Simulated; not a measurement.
# Simulated STM of W(110)-(2x1)-Cl, hollow site, part 2 of 3

Wanted: filled- and empty-state images of W(110)-(2x1)-Cl, hollow site.

Plane-wave DFT, PBE, built-in PAW (the session's first sound run).

So far, work function, upper face (eV): step 2 (relaxation) 4.19.

**3. Images and spectra**

This step: plane-wave DFT, PBE, built-in PAW; Tersoff-Hamann images.

In the Tersoff-Hamann model the current follows the density of the states between the Fermi level and the bias, at the tip's place. That density is a faint tail, so the mesh is dense, empty bands are added and converged tightly, and narrow windows give the spectrum.

The input, input.yaml:

```yaml
crystal:
  lattice:
    - [5.4732805519, 0.0, 0.0]
    - [0.9122134253, 2.5801291957, 0.0]
    - [0.0, 0.0, 25.9259188611]
  atoms:
    - { symbol: W, position: [0.0, 0.0, 0.3278572322] }
    - { symbol: W, position: [0.5, 0.0, 0.3278572322] }
    - { symbol: W, position: [0.25, 0.5, 0.4140434708] }
    - { symbol: W, position: [0.75, 0.5, 0.4140434708] }
    - { symbol: W, position: [0.0017675092, 0.0026319292, 0.5010099385] }
    - { symbol: W, position: [0.4999120346, 0.0025707255, 0.5019633879] }
    - { symbol: W, position: [0.2455948992, 0.4913554387, 0.5879718415] }
    - { symbol: W, position: [0.7595278156, 0.5297781419, 0.5862154999] }
    - { symbol: Cl, position: [0.4444801458, 0.8079079148, 0.6604731169] }
kpoints:
  mp_grid: { grid: [12, 24, 1] }
hamiltonian:
  xc: pbe
scf:
  occupations: { method: fermi_dirac, width: 0.05 }
  convergence: { dr2_threshold: 1.0e-09 }
  n_extra_bands: 20
efield:
  axis: 3
  dipole_correction: true
  ramp_position: 0.97
  ramp_width: 0.06
output:
  band_densities:
    - { e_range: [-0.05, 0] }
    - { e_range: [-0.4, 0] }
    - { e_range: [-1.2, 0] }
    - { e_range: [0, 0.05] }
    - { e_range: [0, 0.4] }
    - { e_range: [0, 1.2] }
    - { e_range: [-2.0, -1.8] }
    - { e_range: [-1.8, -1.6] }
    - { e_range: [-1.6, -1.4] }
    - { e_range: [-1.4, -1.2] }
    - { e_range: [-1.2, -1.0] }
    - { e_range: [-1.0, -0.8] }
    - { e_range: [-0.8, -0.6] }
    - { e_range: [-0.6, -0.4] }
    - { e_range: [-0.4, -0.2] }
    - { e_range: [-0.2, 0.0] }
    - { e_range: [0.0, 0.2] }
    - { e_range: [0.2, 0.4] }
    - { e_range: [0.4, 0.6] }
    - { e_range: [0.6, 0.8] }
    - { e_range: [0.8, 1.0] }
    - { e_range: [1.0, 1.2] }
    - { e_range: [1.2, 1.4] }
    - { e_range: [1.4, 1.6] }
    - { e_range: [1.6, 1.8] }
    - { e_range: [1.8, 2.0] }
  band_residual_tolerance: 0.0001
  dos: { projected: true, e_range: [-5, 4] }
  write_potential: true
  write_density: true
  volumetric_format: npy
```

Command:

```bash
dft run input.yaml --threads 4 --pin off --max-ram 6144MiB --backend cpu --events-out ev --progress --plain --runs-dir out
```

Numbers of over 12 decimals in the logs are rounded to 6 here.

The program printed:

```text
[...]
Crystal: 9 atoms, lattice volume = 366.120 Å³
Basis set: ecut = 420 eV, 7219 PW (Γ)
Bands: 80, of which v1, the nominal top of the filled ones, is band 60 counted from 1 (59 counted from 0)
Symmetry: 1 space group operations
[...]
k-points: 146 of 288 (time reversal used)
[...]
SCF iter   1: F=—  HF=-84154.371474 eV  |F-HF|=—  |Δ(HF+E_count)|=         —  Δρ=6.75e-3  dr2=1.71e0  ethr=1.77e-3  p=0.035 e·Å  D=1.73e-2 V/Å  ΔV_dip=-0.45 eV  dr2_dipole=6.90e-2  V_vac-E_F(+/−)=4.58/5.03 eV  ⟨swp⟩=8.5  Hψ=55075  notcnv=0  defer=476
[...]
SCF iter  10: F=-84154.297449 eV  HF=-84154.297449 eV  |F-HF|=2.91e-10  |Δ(HF+E_count)|=   1.16e-9  Δρ=2.86e-7  dr2=6.92e-10  ethr=1.00e-12  p=0.055 e·Å  D=2.71e-2 V/Å  ΔV_dip=-0.70 eV  dr2_dipole=2.97e-12  V_vac-E_F(+/−)=4.20/4.90 eV  ⟨swp⟩=18.9  Hψ=51880  notcnv=0
SCF 1 converged in 10 iterations: F = -84154.297449 eV  dr2 = 6.92e-10
[...]
WARN: The output density's exchange-correlation potential varies sharply where the density is thin. Do not read a vacuum level from v_tot or v_xc, or from such a field of the output density. On a cell that repeats whose density bears no net charge and no dipole along the vacuum's axis use v_es (v_loc + v_h of the components); under efield.dipole_correction with no amplitude use v_es + v_field, which holds any externa [...]
SCF converged after 10 iterations
Free energy (F): -84154.297449 eV
[...]
Internal energy: -84154.253161 eV  (E = F + TS)
E sigma→0 (E₀):  -84154.275305 eV
Entropy (-TS):   -0.044287 eV (-4.921 meV/atom)
Fermi energy:    5.548088 eV
Dipole field:    D = 0.027119 V/Å  (p = 0.054869 e·Å, saw-weighted, corrected)
Work function:   Φ+ = 4.2014 eV   Φ− = 4.9045 eV
[...]
--- Band table (eV; the first three rows and the last of 146) ---
  k-point 0: bands = [... 56 lower, 4.4829, 4.8864, 5.4166, 6.0405, 6.3061, 6.3571, 7.2181, 7.3418, ... 16 higher]
  k-point 1: bands = [... 56 lower, 4.4242, 4.9183, 5.3306, 5.8947, 6.1904, 6.3637, 7.0980, 7.1676, ... 16 higher]
  k-point 2: bands = [... 56 lower, 4.4372, 4.9042, 5.1924, 5.5535, 5.7624, 6.4825, 6.7283, 6.9792, ... 16 higher]
  k-point 145: bands = [... 56 lower, 4.6681, 4.6849, 4.8043, 5.3353, 5.6094, 5.9335, 6.1094, 6.6664, ... 16 higher]
--- Band densities, each state counted as filled ---
  window                                       electrons  max residual (eV)  cut levels
  e_range: [-0.05, 0]                           0.305556             6.2e-6           0
  e_range: [-0.4, 0]                            2.388889             6.2e-6           0
  e_range: [-1.2, 0]                            6.701389             6.2e-6           0
  e_range: [0, 0.05]                            0.250000             7.9e-6           0
  e_range: [0, 0.4]                             2.208333             4.8e-5           0
  e_range: [0, 1.2]                             8.340278             4.8e-5           0
  e_range: [-2, -1.8]                           2.194444             2.8e-6           0
  e_range: [-1.8, -1.6]                         1.895833             2.6e-6           0
  e_range: [-1.6, -1.4]                         2.256944             2.5e-6           0
  e_range: [-1.4, -1.2]                         1.513889             2.5e-6           0
  e_range: [-1.2, -1]                           1.236111             2.6e-6           0
  e_range: [-1, -0.8]                           0.923611             2.4e-6           0
  e_range: [-0.8, -0.6]                         1.083333             2.3e-6           0
  e_range: [-0.6, -0.4]                         1.069444             3.0e-6           0
  e_range: [-0.4, -0.2]                         1.298611             3.4e-6           0
  e_range: [-0.2, 0]                            1.090278             6.2e-6           0
  e_range: [0, 0.2]                             1.097222             4.6e-5           0
  e_range: [0.2, 0.4]                           1.111111             4.8e-5           0
  e_range: [0.4, 0.6]                           1.465278             4.7e-5           0
  e_range: [0.6, 0.8]                           1.361111             3.5e-5           0
  e_range: [0.8, 1]                             1.472222             3.4e-5           0
  e_range: [1, 1.2]                             1.833333             3.5e-5           0
  e_range: [1.2, 1.4]                           1.541667             3.4e-5           0
  e_range: [1.4, 1.6]                           2.062500             3.4e-5           0
  e_range: [1.6, 1.8]                           1.715278             3.5e-5           0
  e_range: [1.8, 2]                             1.993056             3.5e-5           0
```

The job ended after 5.3 min (4 threads of Arm Neoverse N1, shared host; peak memory 4.1 GiB; 21 min of CPU time).

In the SCF lines HF is the Harris–Foulkes energy and dr2 the Hartree energy of the density residual, in eV; the loop may stop once dr2 is under the threshold and the program's other checks hold. Hψ counts applications of the Hamiltonian.

This step gave:

* energy at zero smearing: -84154.2753 eV
* work function, upper face: 4.201 eV
* work function, lower face: 4.905 eV
* dipole along the normal: 0.05487 e·Å
* decay constant at -0.05 V: 1.222 Å⁻¹
* decay constant at -0.4 V: 1.237 Å⁻¹
* decay constant at -1.2 V: 1.253 Å⁻¹
* decay constant at +0.05 V: 1.193 Å⁻¹
* decay constant at +0.4 V: 1.191 Å⁻¹
* decay constant at +1.2 V: 1.102 Å⁻¹
* step between the vacuum levels: -0.7031 eV

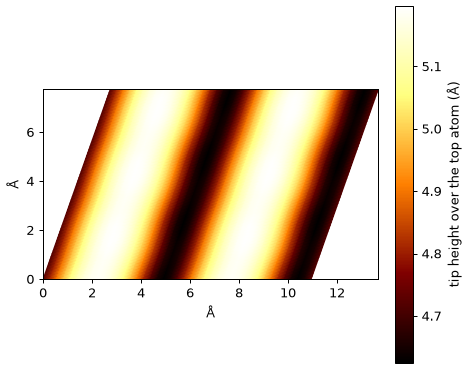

Tip height over the top atom over a1 and a2. Constant current at the density 9.633e-08 e/Å^3, sample bias +0.4 V. The cell is repeated, with its origin at the lower left corner.

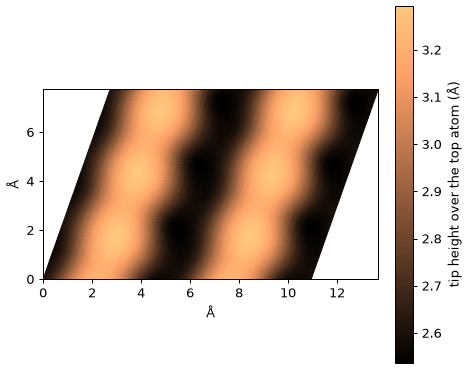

Tip height over the top atom over a1 and a2. Constant current at the density 1.207e-06 e/Å^3, sample bias -0.05 V. The cell is repeated, with its origin at the lower left corner.

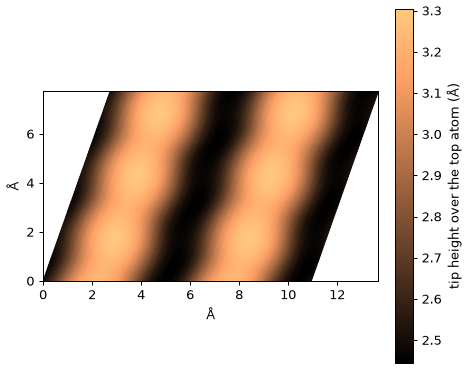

Tip height over the top atom over a1 and a2. Constant current at the density 1.214e-05 e/Å^3, sample bias -0.4 V. The cell is repeated, with its origin at the lower left corner.

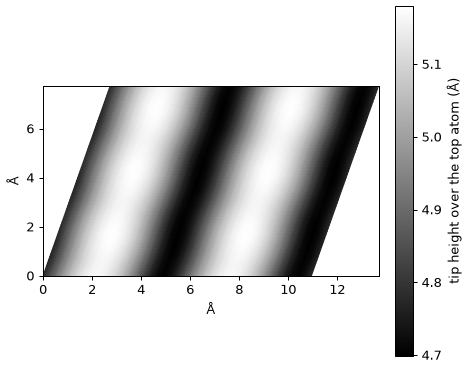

Tip height over the top atom over a1 and a2. Constant current at the density 1.411e-07 e/Å^3, sample bias -1.2 V. The cell is repeated, with its origin at the lower left corner.

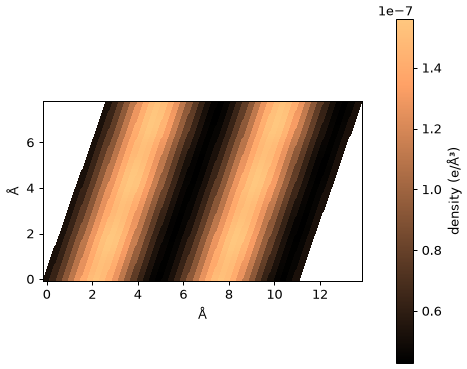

Density over a1 and a2. Constant height 5 Å over the top atom, sample bias +0.4 V. The cell is repeated, with its origin at the lower left corner.

The local density of states 4 A over the top atom by energy, zero at the Fermi level; values in e/(Å³ eV):

| energy (eV) | mean over the cell | over Cl (atom 9) | over W (atom 7) |
| --- | --- | --- | --- |
| -1.90 | 3.6e-7 | 6.6e-7 | 4.3e-7 |
| -1.70 | 3.9e-7 | 6.6e-7 | 4.4e-7 |
| -1.50 | 4.8e-7 | 8.3e-7 | 5.7e-7 |
| -1.30 | 3.7e-7 | 5.9e-7 | 4.4e-7 |
| -1.10 | 4.4e-7 | 5.9e-7 | 5.4e-7 |
| -0.90 | 4.4e-7 | 5.1e-7 | 4.9e-7 |
| -0.70 | 7.2e-7 | 1.1e-6 | 9.3e-7 |
| -0.50 | 1.8e-6 | 3.6e-6 | 2.5e-6 |
| -0.30 | 2.4e-6 | 4.1e-6 | 2.9e-6 |
| -0.10 | 2.7e-6 | 5.0e-6 | 3.8e-6 |
| -0.03 | 2.1e-6 | 3.6e-6 | 2.7e-6 |
| 0.03 | 2.7e-6 | 5.0e-6 | 4.2e-6 |
| 0.10 | 2.7e-6 | 4.9e-6 | 3.8e-6 |
| 0.30 | 2.5e-6 | 4.3e-6 | 3.0e-6 |
| 0.50 | 3.0e-6 | 4.8e-6 | 3.5e-6 |
| 0.70 | 3.5e-6 | 5.1e-6 | 3.4e-6 |
| 0.90 | 5.9e-6 | 8.9e-6 | 6.2e-6 |
| 1.10 | 8.4e-6 | 1.2e-5 | 9.5e-6 |
| 1.30 | 6.3e-6 | 9.1e-6 | 7.4e-6 |
| 1.50 | 9.3e-6 | 1.3e-5 | 1.0e-5 |
| 1.70 | 1.1e-5 | 1.5e-5 | 1.2e-5 |
| 1.90 | 2.4e-5 | 3.4e-5 | 2.7e-5 |

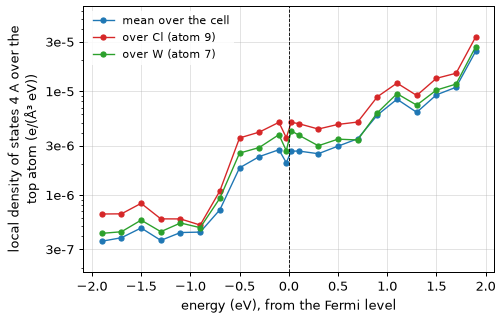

Local density of states 4 A over the top atom against energy.

States from 0 to 0.05 eV. Table of planar mean of the window's density by height over the top atom:

| height over the top atom (Å) | planar mean of the window's density (e/Å³) |
| --- | --- |
| 1.50 | 5.0e-5 |
| 1.75 | 2.8e-5 |
| 2.00 | 1.5e-5 |
| 2.25 | 8.5e-6 |
| 2.50 | 4.7e-6 |
| 2.75 | 2.6e-6 |
| 3.00 | 1.4e-6 |
| 3.25 | 8.0e-7 |
| 3.50 | 4.4e-7 |
| 3.75 | 2.4e-7 |
| 4.00 | 1.3e-7 |
| 4.25 | 7.3e-8 |
| 4.50 | 4.0e-8 |
| 4.75 | 2.2e-8 |
| 5.00 | 1.2e-8 |
| 5.25 | 6.8e-9 |
| 5.50 | 3.8e-9 |
| 5.75 | 2.1e-9 |
| 6.00 | 1.2e-9 |
| 6.25 | 6.9e-10 |
| 6.50 | 4.0e-10 |
| 6.75 | 2.4e-10 |
| 7.00 | 1.5e-10 |

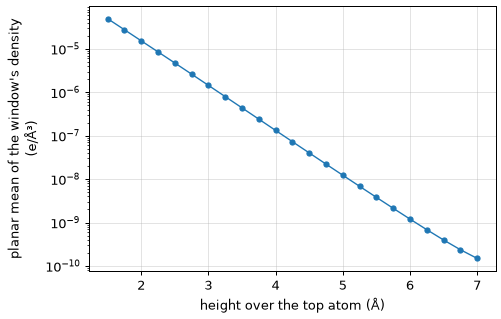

Planar mean of the window's density, plotted against height over the top atom.

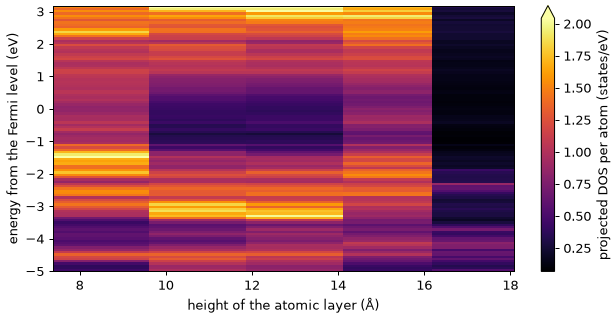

Projected DOS per atom over height of the atomic layer and energy from the Fermi level. Layers: W2 W2 W2 W2 Cl from below.

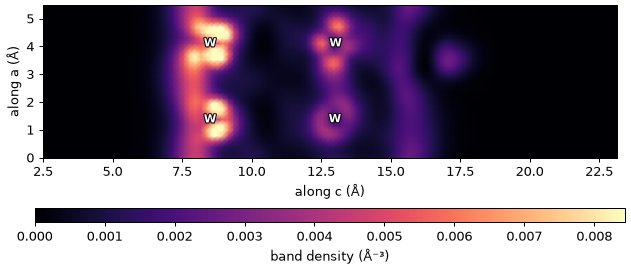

Band density in the ca plane at fractional y = 0.000, with atoms of W within 0.2 Å of it. The map starts off the cell's origin, so that atoms lie inside it. The far vacuum is left out of the map.

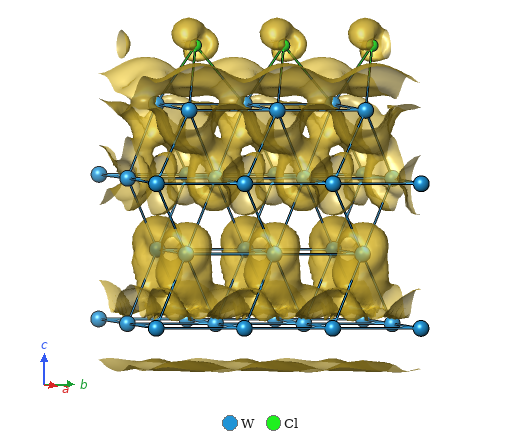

Surface of band density = 0.0017 Å⁻³, which holds about 70 % of the integral of its size. 1×3×1 cells are drawn.

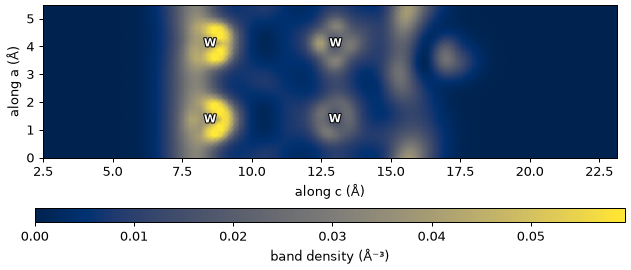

Band density in the ca plane at fractional y = 0.000, with atoms of W within 0.2 Å of it. The map starts off the cell's origin, so that atoms lie inside it. The far vacuum is left out of the map.

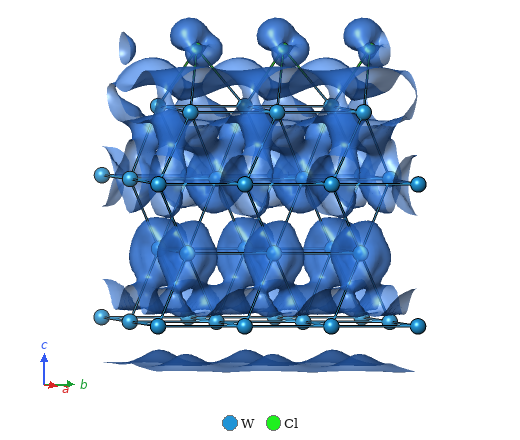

Surface of band density = 0.013 Å⁻³, which holds about 70 % of the integral of its size. 1×3×1 cells are drawn.

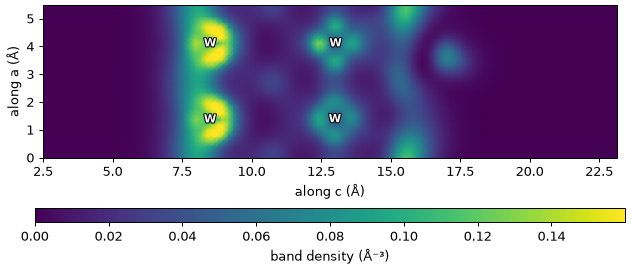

Band density in the ca plane at fractional y = 0.000, with atoms of W within 0.2 Å of it. The map starts off the cell's origin, so that atoms lie inside it. The far vacuum is left out of the map.

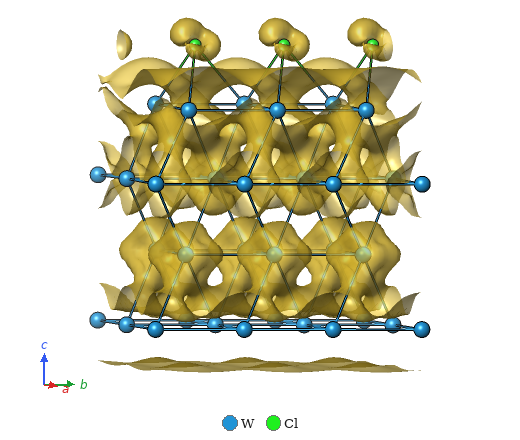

Surface of band density = 0.038 Å⁻³, which holds about 70 % of the integral of its size. 1×3×1 cells are drawn.

By hand: a state at energy E under a flat barrier decays with κ = 0.512 √(barrier in eV) Å⁻¹. For the window at +0.05 V the mean barrier is 4.20 − (+0.03) = 4.18 eV, so κ = 1.05 Å⁻¹ for states at the zone centre; the fit gives 1.19 Å⁻¹. It is larger, as for states with momentum along the surface, which decay faster.

Over the biases and setpoints the corrugation runs from 0.36 to 1.1 Å.

**4. A changed input**

A run with a changed input: it repeats the earlier run that gave the images with kpoints.mp_grid.grid from [12, 24, 1] to [3, 6, 1]; its output block differs too.

input.yaml, the sections that differ from step 3:

```yaml
kpoints:
  mp_grid: { grid: [3, 6, 1] }
output:
  band_densities: [{ e_range: [-0.4, 0] }, { e_range: [0, 0.4] }]
  write_potential: true
  write_density: true
  volumetric_format: npy
# crystal, hamiltonian, scf, efield: as in step 3
```

The program printed:

```text
[...]
Crystal: 9 atoms, lattice volume = 366.120 Å³
Basis set: ecut = 420 eV, 7219 PW (Γ)
Bands: 80, of which v1, the nominal top of the filled ones, is band 60 counted from 1 (59 counted from 0)
Symmetry: 1 space group operations
[...]
k-points: 10 of 18 (time reversal used)
[...]
SCF iter   1: F=—  HF=-84154.516666 eV  |F-HF|=—  |Δ(HF+E_count)|=         —  Δρ=6.91e-3  dr2=1.63e0  ethr=1.77e-3  p=0.035 e·Å  D=1.73e-2 V/Å  ΔV_dip=-0.45 eV  dr2_dipole=5.74e-2  V_vac-E_F(+/−)=4.58/5.03 eV  ⟨swp⟩=8.1  Hψ=3643  notcnv=0  defer=28
[...]
SCF iter  11: F=-84154.435549 eV  HF=-84154.435549 eV  |F-HF|=8.73e-11  |Δ(HF+E_count)|=  4.37e-11  Δρ=1.95e-7  dr2=4.09e-10  ethr=1.00e-12  p=0.060 e·Å  D=2.94e-2 V/Å  ΔV_dip=-0.76 eV  dr2_dipole=2.35e-12  V_vac-E_F(+/−)=4.18/4.95 eV  ⟨swp⟩=15.1  Hψ=3026  notcnv=0
SCF 1 converged in 11 iterations: F = -84154.435549 eV  dr2 = 4.09e-10
[...]
SCF converged after 11 iterations
Free energy (F): -84154.435549 eV
[...]
Internal energy: -84154.387619 eV  (E = F + TS)
E sigma→0 (E₀):  -84154.411584 eV
Entropy (-TS):   -0.047930 eV (-5.326 meV/atom)
Fermi energy:    5.546310 eV
Dipole field:    D = 0.029410 V/Å  (p = 0.059505 e·Å, saw-weighted, corrected)
Work function:   Φ+ = 4.1836 eV   Φ− = 4.9460 eV
[...]
--- Band table (eV; the first three rows and the last of 10) ---
  k-point 0: bands = [... 56 lower, 4.4728, 4.8759, 5.4110, 6.0313, 6.2962, 6.3502, 7.2166, 7.3390, ... 16 higher]
  k-point 1: bands = [... 56 lower, 4.2912, 4.5908, 4.6812, 5.0181, 5.4822, 6.0540, 6.1738, 6.7893, ... 16 higher]
  k-point 2: bands = [... 56 lower, 4.8555, 5.3713, 5.7099, 6.3271, 6.7243, 7.0413, 7.0772, 7.1948, ... 16 higher]
  k-point 9: bands = [... 56 lower, 3.9927, 4.0760, 4.1509, 5.1254, 5.6063, 5.9370, 6.0127, 6.3850, ... 16 higher]
--- Band densities, each state counted as filled ---
  window                                       electrons  max residual (eV)  cut levels
  e_range: [-0.4, 0]                            1.888889             3.9e-6           0
  e_range: [0, 0.4]                             2.555556             3.7e-5           0
```

Run time: 19 s. Hardware: 4 threads; peak memory 1 GiB.

| quantity | this run | earlier run | difference |
| --- | --- | --- | --- |
| work function, upper face (eV) | 4.184 | 4.201 | -0.018 |
| work function, lower face (eV) | 4.946 | 4.905 | 0.042 |
| dipole along the normal (e·Å) | 0.05950 | 0.05487 | 0.0046 |
| decay constant at -0.4 V (Å⁻¹) | 1.152 | 1.237 | -0.084 |
| corrugation at -0.4 V, setpoint from 3 Å (Å) | 0.4821 | 0.8636 | -0.38 |
| decay constant at +0.4 V (Å⁻¹) | 1.198 | 1.191 | 0.0064 |
| corrugation at +0.4 V, setpoint from 3 Å (Å) | 1.231 | 0.9388 | 0.29 |

What moves beyond 0.01 in its unit (for the dipole 0.5 % and 5e-5 e·Å, for corrugations under 0.1 Å a tenth of their size): corrugation at -0.4 V, setpoint from 3 Å (-0.381 Å), corrugation at +0.4 V, setpoint from 3 Å (+0.293 Å), dipole along the normal (+0.00464 e·Å), decay constant at -0.4 V (-0.0844 Å⁻¹) and work function, lower face (+0.0415 eV), among others.

The change shows in the results, which are not taken further.

(Part 2 of 3 ends here.)

[Logs are printed without paths, hosts, clocks, repeated set-up lines and the standing remarks that a program may print on its own settings, such as how far it seeks lower states.]

[Hosts, paths, dates, database ids (printed as entryN), source tags and the programs' standing remarks are cut or masked in the printed files.]
